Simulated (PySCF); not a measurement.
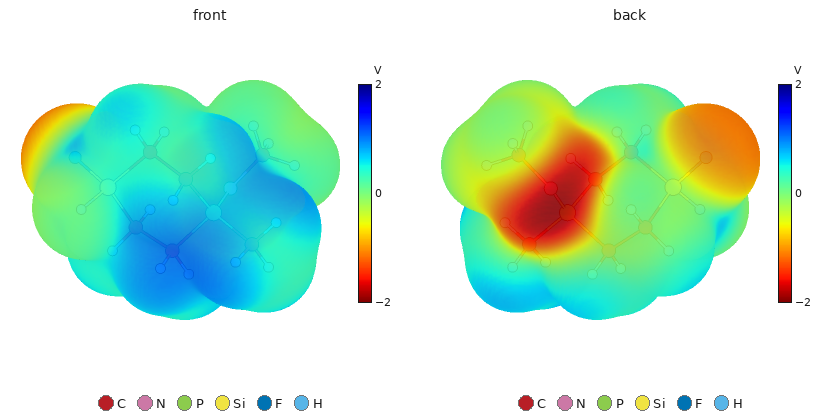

Figure 1: C6H15FNPSi. The electrostatic potential painted on the density surface at 0.001 e/bohr³, seen from the front and from behind; red is negative and blue positive.

Geometry: PBE0-D3(BJ)/def2-SVP.

The calculation used PBE0/pcSseg-1, SCF density, gas phase, non-relativistic (PySCF 2.14.0).

```xyz
25

C    -2.4032   -1.4836    0.5403
N    -1.3760   -1.0229   -0.3490
P    -0.6932    0.3852   -0.2627
C    -1.7226    1.8813   -0.4769
C     0.5625    0.4542   -1.5804
C     1.5758   -0.6877   -1.4399
Si    2.5006   -0.5799    0.1852
F     3.3778   -1.9352    0.4158
C     1.2527   -0.3905    1.5719
C     0.2584    0.7416    1.2831
H    -2.0963   -1.5421    1.6077
H    -2.7079   -2.5066    0.2596
H    -3.3333   -0.8757    0.5222
H    -1.1139    2.7980   -0.4916
H    -2.2790    1.7906   -1.4209
H    -2.4473    1.9465    0.3482
H     1.0438    1.4471   -1.5469
H     0.0151    0.3877   -2.5348
H     2.2767   -0.6942   -2.2904
H     1.0245   -1.6429   -1.4522
H     3.4630    0.5652    0.1803
H     0.7059   -1.3458    1.6477
H     1.7637   -0.2305    2.5355
H    -0.4737    0.8489    2.1021
H     0.7609    1.7201    1.1834
```

### Which sites attract a positive test charge, and which a negative one?

A positive charge is drawn to the negative regions and a negative charge to the positive ones. The most negative region (about −1.8 V) lies over N2, the most positive (about +1.1 V) over H14, H17 and H25. N2 is a likely acceptor of a hydrogen bond.

### How polar is the molecule by this calculation?

Its dipole moment is 4.05 D.

Run time: the PBE0/pcSseg-1 NMR shielding run behind this (25 atoms in its input) took 90 s of wall time on one thread of Arm Neoverse V2, with a peak memory of 1.2 GiB. The host was shared, so the time is rough.
